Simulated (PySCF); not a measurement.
# CH5F2N: frequency calculation

System: CH5F2N.
Method: PBE0-D3(BJ)/def2-SVPD harmonic vibrations by differences of gradients, gas phase (PySCF 2.14.0).

The geometry comes from this level: PBE0-D3(BJ)/def2-SVPD.

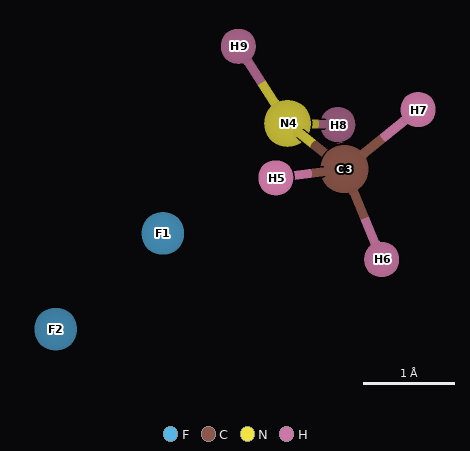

**Figure 1.** The structure (ball-and-stick view, seen at a tilt; atoms are numbered from 1 in the order of the input). Sticks are drawn by distance; a stretched bond gets none, so the picture shows separate pieces.

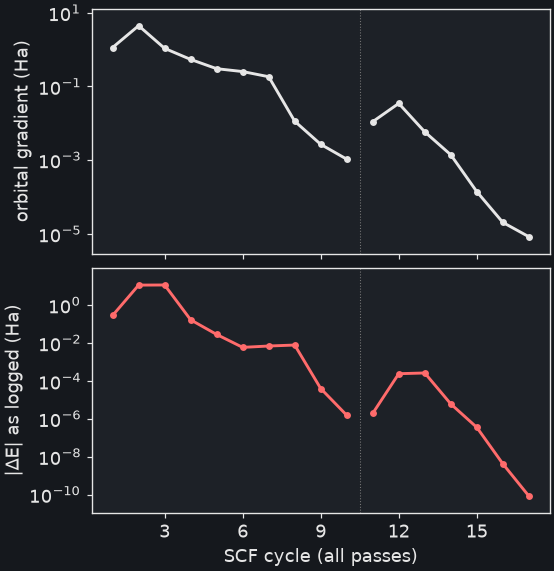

**Figure 2.** Convergence of the self-consistent field: orbital gradient and size of the energy change against the SCF cycle. The dotted line marks the change from a coarse to the final integration grid. The first 10 cycles use a coarse grid, the final grid takes over at cycle 11, and the field converges after 17 cycles in all.

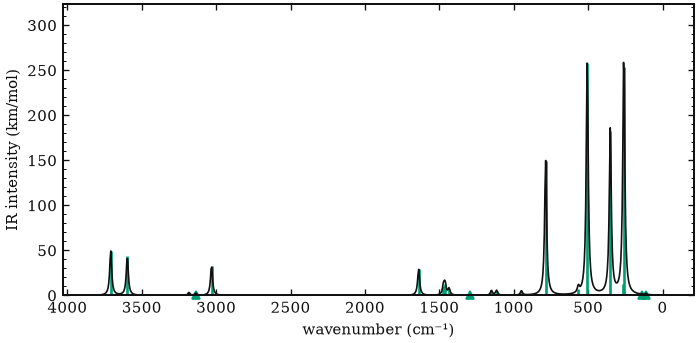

**Figure 3.** Harmonic infrared spectrum, unscaled: sticks (degenerate modes added up, dark ones marked on the axis) with a Lorentzian envelope of 16 cm⁻¹ full width, scaled to the tallest stick. 21 modes from 110 to 3709 cm⁻¹, none imaginary. The strongest line is at 506 cm⁻¹ (259 km/mol).

The input and output of the run follow.

### Input file
```
{"job": {"kind": "irdft", "xc": "PBE0", "basis": "def2-SVPD", "disp": "d3bj", "grid": 2}, "charge": 0, "multiplicity": 1, "parts": [{"atoms": "0-1", "charge": 0, "multiplicity": 1}, {"atoms": "2-8", "charge": 0, "multiplicity": 1}]}
F      0.750769    -0.628641     0.227828
F     -0.587166     0.288932     0.116993
C      2.253986    -2.616331    -0.788959
N      2.290873    -1.718128     0.333582
H      1.325303    -3.198180    -0.751084
H      2.251885    -2.031589    -1.716530
H      3.111556    -3.310295    -0.804315
H      3.018614    -1.014526     0.332075
H      2.152994    -2.123481     1.250975
```

The first line tells a small driver script what to run in PySCF; the rest is the geometry in Å.

Launched with:
```bash
OMP_NUM_THREADS=1 python <driver script> task.json out
```

### Output
```
coarse grid: 7424 points
cycle   1  E = -294.4478194846  dE =  2.874e-01  |g| = 1.132e+00  |ddm| = 3.250e+00
cycle   2  E = -282.9466579710  dE =  1.150e+01  |g| = 4.418e+00  |ddm| = 2.337e+01
cycle   3  E = -294.6145225459  dE = -1.167e+01  |g| = 1.072e+00  |ddm| = 2.298e+01
cycle   4  E = -294.7839441555  dE = -1.694e-01  |g| = 5.374e-01  |ddm| = 9.268e-01
cycle   5  E = -294.8124971791  dE = -2.855e-02  |g| = 3.011e-01  |ddm| = 3.958e-01
cycle   6  E = -294.8184337688  dE = -5.937e-03  |g| = 2.519e-01  |ddm| = 8.789e-02
cycle   7  E = -294.8254452319  dE = -7.011e-03  |g| = 1.826e-01  |ddm| = 6.941e-02
cycle   8  E = -294.8333289626  dE = -7.884e-03  |g| = 1.133e-02  |ddm| = 1.574e-01
cycle   9  E = -294.8333690050  dE = -4.004e-05  |g| = 2.674e-03  |ddm| = 1.755e-02
cycle  10  E = -294.8333705568  dE = -1.552e-06  |g| = 1.058e-03  |ddm| = 3.848e-03
final grid: 72272 points
cycle  11  E = -294.8656448206  dE =  1.965e-06  |g| = 1.101e-02  |ddm| = 5.666e-02
cycle  12  E = -294.8654027271  dE =  2.421e-04  |g| = 3.445e-02  |ddm| = 3.915e-02
cycle  13  E = -294.8656673397  dE = -2.646e-04  |g| = 5.822e-03  |ddm| = 3.125e-02
cycle  14  E = -294.8656734768  dE = -6.137e-06  |g| = 1.390e-03  |ddm| = 4.167e-03
cycle  15  E = -294.8656738331  dE = -3.563e-07  |g| = 1.394e-04  |ddm| = 9.618e-04
cycle  16  E = -294.8656738374  dE = -4.264e-09  |g| = 2.039e-05  |ddm| = 1.503e-04
cycle  17  E = -294.8656738375  dE = -8.492e-11  |g| = 8.339e-06  |ddm| = 2.553e-05
converged SCF energy = -294.8656738375

mode    cm-1     km/mol
  1     110.3      1.30
  2     136.8      0.10
  3     260.2    253.47
  4     262.8     12.46
  5     351.2    182.31
  6     506.1    258.72
  7     565.6      7.20
  8     785.7    149.12
  9     948.1      4.99
 10    1115.6      5.43
 11    1149.9      5.39
 12    1297.1      0.03
 13    1434.7      7.13
 14    1461.5     12.31
 15    1472.1     10.43
 16    1639.3     29.03
 17    3031.3     33.14
 18    3136.8      2.44
 19    3183.1      3.26
 20    3597.4     43.91
 21    3708.9     49.26
```

### Key numbers

```json
{"quantity": "outcome", "value": "converged"}
{"quantity": "total energy", "value": "−294.865674 hartree"}
{"quantity": "hardware", "value": "1 CPU thread, shared host"}
{"quantity": "wall time", "value": "8.2 min"}
{"quantity": "peak memory", "value": "0.62 GiB"}
```

Hardware: one thread of Arm Neoverse N1. The machine was shared with other jobs.
